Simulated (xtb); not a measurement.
# doublet CH3AlCl2O+: levels of theory compared

We compute a comparison of 3 runs (GFN2-xTB, GFN0-xTB, GFN1-xTB) of doublet CH3AlCl2O+. 

Program for the calculation: xtb 6.7.1.

17 further runs of the same task are left out: 17 set aside as unsound or not needed.

## 1. The structure to begin with

CH3AlCl2O+ has 8 atoms, charge +1, and is taken as a doublet. As SMILES of the parent species, `C[O][Al]([Cl])[Cl]`. Geometry: a GFN2-xTB relaxation, a rough one for these elements and not checked as a minimum. That shape belongs to the parent species and isn't relaxed for this state.

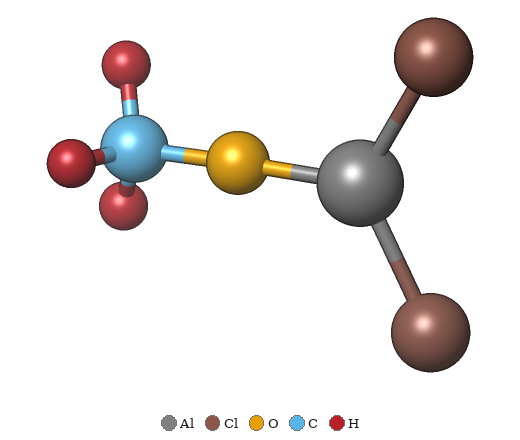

Viewed from a chosen angle; aluminium grey, chlorine brown, oxygen amber, carbon blue, hydrogen red.

## 2. Energy and forces at GFN2-xTB (run 1)

File in.coord:

```
$coord angs
     0.6868800     1.3001800     0.6909800  Al
     2.6662000     1.2075300     1.1262300  Cl
    -0.4521000     2.9321100     1.0768200  Cl
    -0.0329900    -0.0073500    -0.0019200  O
    -0.6037500    -1.1348600    -0.6045600  C
    -1.3801800    -0.8268100    -1.3074900  H
    -1.0472700    -1.7731900     0.1616100  H
     0.1632100    -1.6976000    -1.1416900  H
$end
```

Launch:

```sh
xtb in.coord -c 1 -u 1 --grad -P 1 > in.out
```

The program printed:

```text
* xtb version 6.7.1
[...]
          :  # basis functions                  41          :
[...]
          :  # electrons                        29          :
[...]
          :  Hamiltonian                  GFN2-xTB          :
[...]
          :  net charge                          1          :
          :  unpaired electrons                  1          :
[...]
   *** convergence criteria satisfied after 20 iterations ***
[...]
         ::                     SUMMARY                     ::
         :::::::::::::::::::::::::::::::::::::::::::::::::::::
         :: total energy             -17.570955701414 Eh    ::
         :: gradient norm              0.041076074781 Eh/a0 ::
         :: HOMO-LUMO gap              4.495096910050 eV    ::
         ::.................................................::
         :: SCC energy               -17.670057370479 Eh    ::
         :: -> isotropic ES            0.136192055699 Eh    ::
         :: -> anisotropic ES         -0.008421789768 Eh    ::
         :: -> anisotropic XC         -0.005047835128 Eh    ::
         :: -> dispersion             -0.004315944235 Eh    ::
         :: repulsion energy           0.099101669065 Eh    ::
         :: add. restraining           0.000000000000 Eh    ::
         :: total charge               1.000000000000 e     ::
         :::::::::::::::::::::::::::::::::::::::::::::::::::::
[...]
        15        1.0090           -0.6233522             -16.9623 (HOMO)
        16                         -0.4581604             -12.4672 (LUMO)
[...]
     #   Z          covCN         q      C6AA      α(0)
     1  13 Al       2.283     0.383   112.040    22.943
     2  17 Cl       0.769     0.155    94.511    14.871
     3  17 Cl       0.769     0.155    94.492    14.870
     4   8 O        1.586    -0.175    17.001     5.564
     5   6 C        3.633     0.010    20.802     6.565
     6   1 H        0.924     0.169     1.267     1.761
     7   1 H        0.924     0.125     1.570     1.959
     8   1 H        0.924     0.177     1.223     1.730
[...]
molecular dipole:
                 x           y           z       tot (Debye)
 q only:        0.508       0.884       0.373
   full:        0.653       1.152       0.515       3.611
molecular quadrupole (traceless):
[...]
          | TOTAL ENERGY              -17.570955701414 Eh   |
          | GRADIENT NORM               0.041076074781 Eh/α |
          | HOMO-LUMO GAP               4.495096910050 eV   |
           -------------------------------------------------
[...]
```

Standard error:

```text
normal termination of xtb
```

Run time: 0.034 s. Hardware: 1 thread of Intel Xeon 6975P-C (Granite Rapids), shared host.

## 3. Energy and forces at GFN0-xTB (run 2)

File .CHRG:

```
1
```

File .UHF:

```
1
```

File struc.xyz:

```xyz
8

Al     0.68688000     1.30018000     0.69098000
Cl     2.66620000     1.20753000     1.12623000
Cl    -0.45210000     2.93211000     1.07682000
O     -0.03299000    -0.00735000    -0.00192000
C     -0.60375000    -1.13486000    -0.60456000
H     -1.38018000    -0.82681000    -1.30749000
H     -1.04727000    -1.77319000     0.16161000
H      0.16321000    -1.69760000    -1.14169000
```

Launch:

```sh
xtb struc.xyz --grad --json --gfn 0 -P 1 | tee xtb.out
```

The program printed:

```text
* xtb version 6.7.1
[...]
          :  # basis functions                  44          :
[...]
          :  # electrons                        29          :
[...]
 Zeroth order Hamiltonian       ...        0 min,  0.000 sec ( 11.293%)
[...]
         ::                     SUMMARY                     ::
         :::::::::::::::::::::::::::::::::::::::::::::::::::::
         :: total energy             -15.200661011024 Eh    ::
         :: gradient norm              0.047642442968 Eh/a0 ::
         :: HOMO-LUMO gap              4.814640479743 eV    ::
         ::.................................................::
         :: H0 energy                -16.624627316316 Eh    ::
         :: repulsion energy           0.099739986539 Eh    ::
         :: electrostat energy         1.338546773224 Eh    ::
         :: -> Gsolv                   0.000000000000 Eh    ::
         ::    -> Gsasa                0.000000000000 Eh    ::
         ::    -> Gshift               0.000000000000 Eh    ::
         :: dispersion energy         -0.001904666678 Eh    ::
         :: short-range corr.         -0.012415787793 Eh    ::
         :: add. restraining           0.000000000000 Eh    ::
         :: total charge               1.000000000000 e     ::
         :::::::::::::::::::::::::::::::::::::::::::::::::::::
[...]
        15        1.1296           -0.4186849             -11.3930 (HOMO)
        16                         -0.2417501              -6.5784 (LUMO)
[...]
     #   Z          covCN         q      C6AA      α(0)
     1  13 Al       2.283     0.458   154.493    25.665
     2  17 Cl       0.769     0.060    95.402    14.929
     3  17 Cl       0.769     0.061    95.367    14.927
     4   8 O        1.586    -0.231    17.747     5.696
     5   6 C        3.633    -0.071    24.843     7.250
     6   1 H        0.924     0.241     0.912     1.493
     7   1 H        0.924     0.241     0.911     1.493
     8   1 H        0.924     0.240     0.916     1.497
[...]
          | TOTAL ENERGY              -15.200661011024 Eh   |
          | GRADIENT NORM               0.047642442968 Eh/α |
          | HOMO-LUMO GAP               4.814640479743 eV   |
           -------------------------------------------------
[...]
```

Standard error:

```text
normal termination of xtb
```

Wall time 0.029 s (1 thread of Intel Xeon 6975P-C (Granite Rapids), shared host).

## 4. Energy and gradient at GFN1-xTB (run 3)

File struc.tmol:

```
$coord
      1.298015080483      2.456984112716      1.305762957594  al
      5.038387793477      2.281900987269      2.128266253337  cl
     -0.854345180943      5.540884867276      2.034894885520  cl
     -0.062342064851     -0.013889487016     -0.003628274159  o
     -1.140922147743     -2.144574589793     -1.142452825904  c
     -2.608162202686     -1.562444457102     -2.470798010687  h
     -1.979053478537     -3.350843466925      0.305398639001  h
      0.308422200800     -3.207999069165     -2.157481419224  h
$end
```

Launch:

```sh
xtb struc.tmol --grad --gfn 1 --json -c 1 --uhf 1 | tee out.txt
```

The program printed:

```text
* xtb version 6.7.1
[...]
          :  # basis functions                  44          :
[...]
          :  # electrons                        29          :
[...]
          :  Hamiltonian                  GFN1-xTB          :
[...]
          :  net charge                          1          :
          :  unpaired electrons                  1          :
[...]
   *** convergence criteria satisfied after 17 iterations ***
[...]
         ::                     SUMMARY                     ::
         :::::::::::::::::::::::::::::::::::::::::::::::::::::
         :: total energy             -17.871289235345 Eh    ::
         :: gradient norm              0.037031273500 Eh/a0 ::
         :: HOMO-LUMO gap              5.376187131302 eV    ::
         ::.................................................::
         :: SCC energy               -17.968968647464 Eh    ::
         :: -> electrostatic           0.130108960456 Eh    ::
         :: repulsion energy           0.100399231465 Eh    ::
         :: dispersion energy         -0.002719819346 Eh    ::
         :: halogen bond corr.         0.000000000000 Eh    ::
         :: add. restraining           0.000000000000 Eh    ::
         :: total charge               1.000000000000 e     ::
         :::::::::::::::::::::::::::::::::::::::::::::::::::::
[...]
        15        1.3125           -0.6476787             -17.6242 (HOMO)
        16                         -0.4501074             -12.2480 (LUMO)
[...]
     #   Z sym  total        # sym  WBO       # sym  WBO       # sym  WBO
 ---------------------------------------------------------------------------
     1  13 al   3.752 --     3 cl   1.341     2 cl   1.335     4 o    1.029
     2  17 cl   1.521 --     1 al   1.335
     3  17 cl   1.523 --     1 al   1.341
     4   8 o    2.152 --     1 al   1.029     5 c    0.984
     5   6 c    3.824 --     4 o    0.984     7 h    0.975     6 h    0.890
                             8 h    0.876
     6   1 h    0.950 --     5 c    0.890
     7   1 h    0.999 --     5 c    0.975
     8   1 h    0.940 --     5 c    0.876
 ---------------------------------------------------------------------------
[...]
          | TOTAL ENERGY              -17.871289235345 Eh   |
          | GRADIENT NORM               0.037031273500 Eh/α |
          | HOMO-LUMO GAP               5.376187131302 eV   |
           -------------------------------------------------
[...]
```

Standard error:

```text
normal termination of xtb
```

Run time: 0.034 s. Hardware: 1 thread of Intel Xeon 6975P-C (Granite Rapids), shared host.

## 5. Overview of the runs

| run | level | energy (Eh) | HOMO energy (eV) | LUMO energy (eV) | dispersion energy (kJ/mol) | wall time |
| --- | --- | --- | --- | --- | --- | --- |
| 1 | GFN2-xTB | -17.570956 | -16.96 | -12.47 | -11.33 | 0.034 s |
| 2 | GFN0-xTB | -15.200661 | -11.39 | -6.58 | -5.00 | 0.029 s |
| 3 | GFN1-xTB | -17.871289 | -17.62 | -12.25 | -7.14 | 0.034 s |

## 6. What came out

| quantity | value |
| --- | --- |
| run 3: total energy | -17.87129 Eh |
| run 3: HOMO energy (partly filled) | -17.62 eV |
| run 3: LUMO energy | -12.25 eV |
| run 3: dispersion energy | -7.14 kJ/mol |
| run 3: largest force on an atom | 1.195 eV/Å |

**Reading.** Force-field and semi-empirical energies have zeros of their own, so their totals don't compare. All runs together took 0.097 s, the longest 0.034 s.
